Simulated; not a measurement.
**Single-point calculation, with input and output: YRh2Si2**

- system: YRh2Si2 (5 atoms in the cell)
- method: DFT PBEsol, scalar-relativistic, plane waves, PAW, no spin polarisation

Figures and captions count atoms from 1; the log counts them from 0 in places.

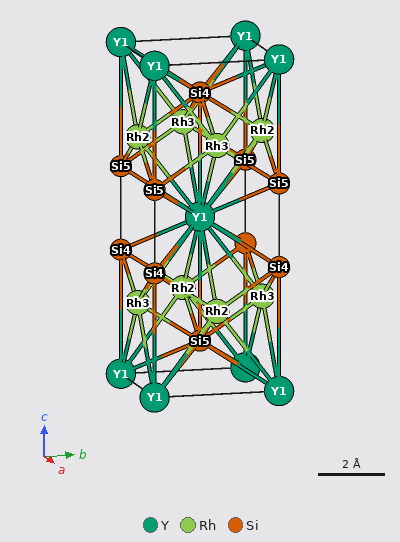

The structure as given in the input (ball-and-stick view of the cell 2 times as large as that of the calculation, set on its symmetry axes, seen slightly off an axis; atoms are numbered from 1 in the order of the input).

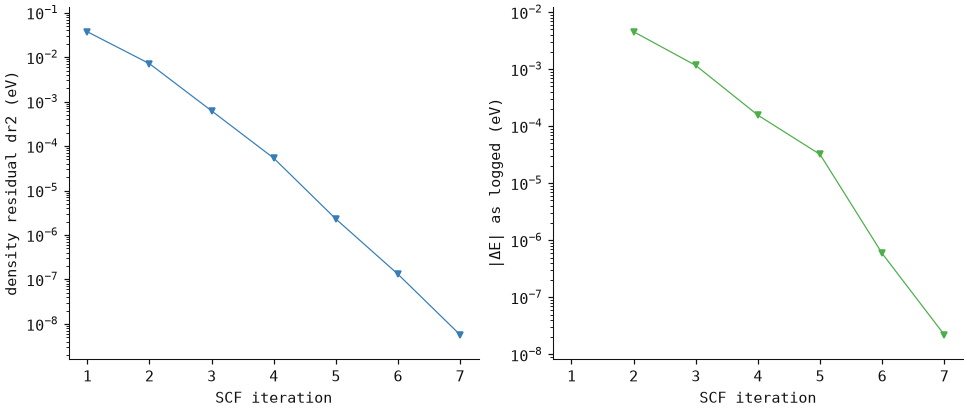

Convergence of the self-consistent field: density residual dr2 and size of the energy change against the SCF iteration. The residual falls at every step.

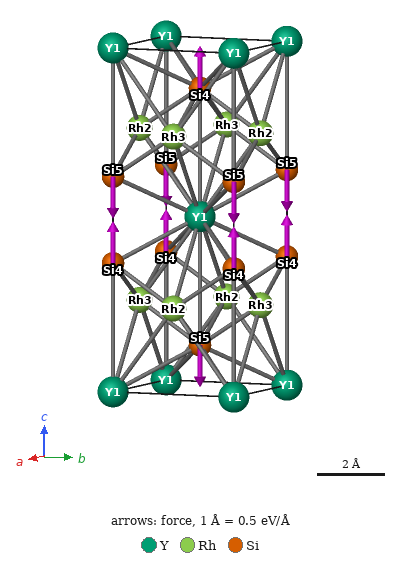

Forces on the atoms as pink arrows (ball-and-stick view of the cell 2 times as large as that of the calculation, set on its symmetry axes, seen at an oblique angle; atoms are numbered from 1 in the order of the input). The largest act on Si4, Si5 (0.63 eV/Å). The geometry is not a stationary point of this energy.

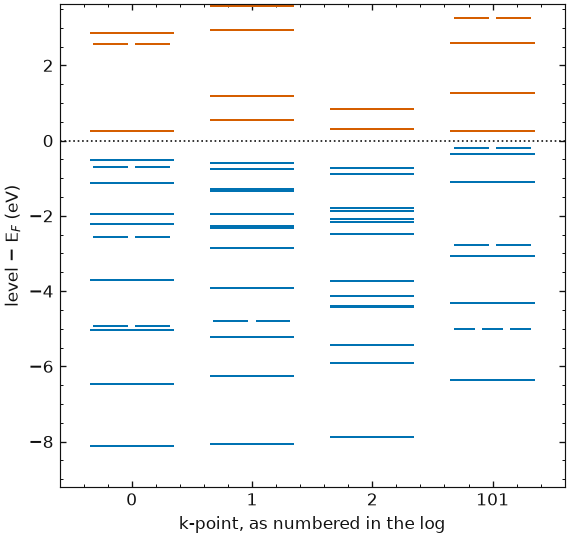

Kohn–Sham levels near the Fermi level (dotted) at the few k-points that the log prints; levels within 0.02 eV of each other stand side by side. The system is metallic on the full mesh.

The input that produced these results follows, with the program's output.

**Input**
```yaml
crystal:
  lattice:
    - [-1.9741550929, 1.9741550929, 5.1699408126]
    - [1.9741550929, -1.9741550929, 5.1699408126]
    - [1.9741550929, 1.9741550929, -5.1699408126]
  atoms:
    - { symbol: "Y", position: [0.0, 0.0, 0.0] }
    - { symbol: Rh, position: [0.75, 0.25, 0.5] }
    - { symbol: Rh, position: [0.25, 0.75, 0.5] }
    - { symbol: Si, position: [0.374, 0.374, 0.0] }
    - { symbol: Si, position: [0.626, 0.626, 0.0] }
basis:
  ecutwfc: 420
  ecutrho_ratio: 4
kpoints:
  mp_grid: { grid: [10, 10, 10] }
hamiltonian:
  xc: pbesol
scf:
  occupations: { method: gaussian, width: 0.05 }
output:
  forces: true
  stress: true
  eigenvalues: true
```

Run as:
```bash
dft run input.yaml --threads 8 --pin off --max-ram 15360MiB --backend cpu --events-out ev --progress --plain --runs-dir out
```

**Log**
```
basis.fft_grid_basis auto: the FFT boxes are laid along the combinations [[1, 0, 1], [0, 1, 1], [0, 0, 1]] of the cell's own vectors, 3.948, 3.948 and 5.876 Å long. The dense box has 27×27×40 points. Along the cell's own vectors, as sized, it would have 40×40×40, 2.19 times as many. Of the 16 symmetry operations that the crystal satisfies within crystal.symmetry.tolerance (time reversal apart; of a slab, those that keep its plane) the dense box along the cell's own vectors carries 16, and the one as laid loses 12 of those. basis.fft_grid_basis: typed keeps the cell's own vectors: state it where this run's energies or levels are differenced outside the engine with another run's, or held beside a run that keeps those vectors.
Engine: dft, aarch64-unknown-linux-gnu
Pseudopotentials: kind: paw
Pseudopotential: Y, paw, valence charge 11, recommended cutoff 420 eV (normal), Y.paw
Pseudopotential: Rh, paw, valence charge 17, recommended cutoff 420 eV (normal), Rh.paw
Pseudopotential: Si, paw, valence charge 4, recommended cutoff 420 eV (normal), Si.paw
Functional definition: PBEsol
  exchange = pbesol_x
  correlation = pbesol_c
Crystal: 5 atoms, lattice volume = 80.595 Å³
Basis set: ecut = 420 eV, 1597 PW (Γ), FFT grids on a1+a3, a2+a3, a3, exchange–correlation on 54×54×80 points (8 copies of the dense FFT grid, shifted against one another)
Bands: 32, of which v1, the nominal top of the filled ones, is band 27 counted from 1 (26 counted from 0)
Symmetry: 16 space group operations
Space group: I4/mmm (ITA 139), of the structure as read, at distance tolerance 4.3e-5 Å
k-points: 102 of 1000
Non-local potential: Y, projectors of the file, l = 0: 3, l = 1: 2, l = 2: 2, l = 3: 1
Non-local potential: Rh, projectors of the file, l = 0: 3, l = 1: 2, l = 2: 2, l = 3: 1
Non-local potential: Si, projectors of the file, l = 0: 2, l = 1: 2, l = 2: 2
PAW form: soft (Blöchl's): semilocal exchange-correlation on the pseudo side does not see the compensation charge
PAW frozen core: Y, regenerated for the run's functional, and the local potential with it (the file was generated under x = pbe(κ = 0.804, μ = 0.2195149727645171), c = pbe(β = 0.06672455060314922))
PAW frozen core: Rh, regenerated for the run's functional, and the local potential with it (the file was generated under x = pbe(κ = 0.804, μ = 0.2195149727645171), c = pbe(β = 0.06672455060314922))
PAW frozen core: Si, regenerated for the run's functional, and the local potential with it (the file was generated under x = pbe(κ = 0.804, μ = 0.2195149727645171), c = pbe(β = 0.06672455060314922))
PAW one-centre angular grid: Y, 590 points (default); XC on 64 Gauss nodes
PAW one-centre angular grid: Rh, 590 points (default); XC on 64 Gauss nodes
PAW one-centre angular grid: Si, 110 points (default); XC on 64 Gauss nodes
Initial density: superposition of atomic densities (neutral atoms: chi_scale 0, normalization atom), corrected by the library's trained network
Initial wavefunctions: pseudopotential atomic-orbital guess
Functional: x = pbesol(κ = 0.804, μ = 0.12345679012345678), c = pbesol(β = 0.046)
SCF iter   1: F=—  HF=-17721.344597 eV  |F-HF|=—  |Δ(HF+E_count)|=         —  Δρ=6.18e-3  dr2=3.73e-2  ethr=1.77e-3  ⟨swp⟩=6.0  Hψ=13264  notcnv=0
preconditioner: auto → Kerker (q_TF=auto, 2.544 Å⁻¹)  [metal: Δε(μ)=0.021 eV  Ē_g=9.606 eV  σ=0.050 eV  W_gap=0.23  n_scr=24 (ndim 8)  ℏωp=24.5 eV  f_vac=0.000  D(μ)=2.37/eV (n_scr^D=14)]
SCF iter   2: F=—  HF=-17721.340076 eV  |F-HF|=—  |Δ(HF+E_count)|=   4.52e-3  Δρ=2.57e-3  dr2=7.14e-3  ethr=7.04e-5  ⟨swp⟩=1.7  Hψ=4319  notcnv=0  defer=1
SCF iter   3: F=—  HF=-17721.338912 eV  |F-HF|=—  |Δ(HF+E_count)|=   1.16e-3  Δρ=6.84e-4  dr2=6.20e-4  ethr=1.35e-5  ⟨swp⟩=2.0  Hψ=4098  notcnv=0  defer=1
SCF iter   4: F=—  HF=-17721.338756 eV  |F-HF|=—  |Δ(HF+E_count)|=   1.56e-4  Δρ=1.86e-4  dr2=5.35e-5  ethr=1.17e-6  ⟨swp⟩=2.0  Hψ=4603  notcnv=0  defer=1
SCF iter   5: F=—  HF=-17721.338724 eV  |F-HF|=—  |Δ(HF+E_count)|=   3.20e-5  Δρ=4.49e-5  dr2=2.29e-6  ethr=1.01e-7  ⟨swp⟩=2.2  Hψ=4085  notcnv=0  defer=2
SCF iter   6: F=—  HF=-17721.338724 eV  |F-HF|=—  |Δ(HF+E_count)|=   5.89e-7  Δρ=8.98e-6  dr2=1.31e-7  ethr=4.32e-9  ⟨swp⟩=2.0  Hψ=4505  notcnv=0  defer=4
SCF iter   7: F=-17721.338724 eV  HF=-17721.338724 eV  |F-HF|=3.11e-9  |Δ(HF+E_count)|=   2.21e-8  Δρ=2.54e-6  dr2=5.68e-9  ethr=1.89e-10  ⟨swp⟩=7.8  Hψ=12605  notcnv=0
SCF 1 converged in 7 iterations: F = -17721.338724 eV  dr2 = 5.68e-9
  greatest PAW one-centre occupation: 1.000 electrons in one spin orbital (limit 2), on the Rh atom at site 2 (counted from 0), in its partial waves of l = 0
SCF converged after 7 iterations
Free energy (F): -17721.338724 eV
Harris-Foulkes:  -17721.338724 eV  (|F-HF|=3.11e-9)
Internal energy: -17721.335743 eV  (E = F + TS)
E sigma→0 (E₀):  -17721.337233 eV
Entropy (-TS):   -0.002981 eV (-0.596 meV/atom)
Fermi energy:    15.226816 eV
--- Per-component energies (eV) ---
  E_band       = -404.698220
  E_kinetic    = 1545.874870
  E_local      = -5607.547474  (includes V_loc(G=0)·N_el)
  E_nonlocal   = 813.493168
  E_hartree    = 2152.181024
  E_xc         = -729.291346
  E_vxc        = -856.990187  (∫ρ·V_xc dr)
  E_paw        = -10819.490050  (= ΣΔE_a)
  E_vpaw       = -603.892618  (= ΣTr[D̂ρ^β])
  E_aug_tail   = 0.001759  (compensation charges beyond the density's cutoff)
  E_ewald      = -5077.321987
  E_core_change = 0.764294  (= ΣΔE_core)
  E_smearing   = -0.002981  (= −TS)
  E_closure    = 0.000000  (closes the sum)
  Σ components = -17721.338724   (vs F -17721.338724, Δ=0.00e0)
--- Forces (eV/Å), atoms counted from 1 ---
  atom   1  Y     -0.00000000     0.00000000    -0.00000000
  atom   2  Rh     0.00000000    -0.00000000     0.00000000
  atom   3  Rh    -0.00000000    -0.00000000     0.00000000
  atom   4  Si     0.00000000    -0.00000000     0.63460843
  atom   5  Si    -0.00000000    -0.00000000    -0.63460843
  max |Σ_I F_I| component: 2.34e-17 eV/Å
--- Stress (GPa, compression-positive) ---
        3.929703      -0.000000       0.000000
       -0.000000       3.929703       0.000000
       -0.000000      -0.000000      -5.662203
  P = ⅓ Tr σ = 0.7324 GPa (7.324 kbar)
--- Band table (eV; the first three rows and the last of 102) ---
  k-point 0: bands = ["-63.5294", "-63.4808", "-31.6247", "-31.6247", "-31.4311", "-31.3718", "-31.3718", "-31.3709", "-27.1149", "-7.1719", "-7.1358", "-7.1358", "4.3739", "7.1071", "8.7594", "10.1949", "10.3003", "10.3003", "11.5135", "12.6684", "12.6684", "13.0229", "13.2681", "14.0875", "14.5161", "14.5161", "14.7161", "15.4713", "17.8019", "17.8019", "18.0881", "19.0492"]
  k-point 1: bands = ["-63.5271", "-63.4831", "-31.6281", "-31.5986", "-31.4281", "-31.3997", "-31.3737", "-31.3692", "-27.1135", "-7.1690", "-7.1514", "-7.1476", "4.5678", "7.1756", "8.9577", "10.0188", "10.4326", "10.4360", "11.3164", "12.3844", "12.8957", "12.9547", "13.2740", "13.8824", "13.9495", "14.4690", "14.6448", "15.7717", "16.3997", "18.1651", "18.8111", "19.2073"]
  k-point 2: bands = ["-63.5210", "-63.4891", "-31.6369", "-31.5296", "-31.4725", "-31.4203", "-31.3809", "-31.3629", "-27.1098", "-7.1888", "-7.1783", "-7.1615", "5.0750", "7.3447", "9.3069", "9.8027", "10.8006", "10.8260", "11.0999", "11.4931", "12.7351", "13.0745", "13.1368", "13.3611", "13.4293", "14.3293", "14.5043", "15.5272", "16.0584", "18.9657", "19.1636", "19.4315"]
  k-point 101: bands = ["-63.5294", "-63.4808", "-31.6248", "-31.6248", "-31.4318", "-31.3717", "-31.3717", "-31.3708", "-27.1134", "-7.1885", "-7.1340", "-7.1340", "5.5239", "5.6249", "8.8747", "10.2094", "10.2094", "10.2185", "10.9055", "12.1493", "12.4449", "12.4449", "14.1261", "14.8689", "15.0252", "15.0252", "15.4712", "16.4914", "17.8204", "18.4769", "18.4769", "18.9070"]
```

**Key numbers**

```json
{"quantity": "outcome", "value": "converged"}
{"quantity": "space group (tolerance 0.01 Å)", "value": "I4/mmm (139)"}
{"quantity": "electrons treated", "value": "53"}
{"quantity": "free energy", "value": "−17721.3387 eV"}
{"quantity": "Fermi energy", "value": "15.227 eV"}
{"quantity": "gap on the k-point mesh", "value": "none (metallic)"}
{"quantity": "pressure", "value": "0.73 GPa"}
{"quantity": "largest force (length of the vector)", "value": "0.635 eV/Å"}
{"quantity": "hardware", "value": "8 threads of Arm Neoverse V1, 112 GiB of memory available, shared host"}
{"quantity": "wall time", "value": "2.3 s (CPU time 16 s)"}
{"quantity": "peak memory", "value": "0.59 GiB"}
```
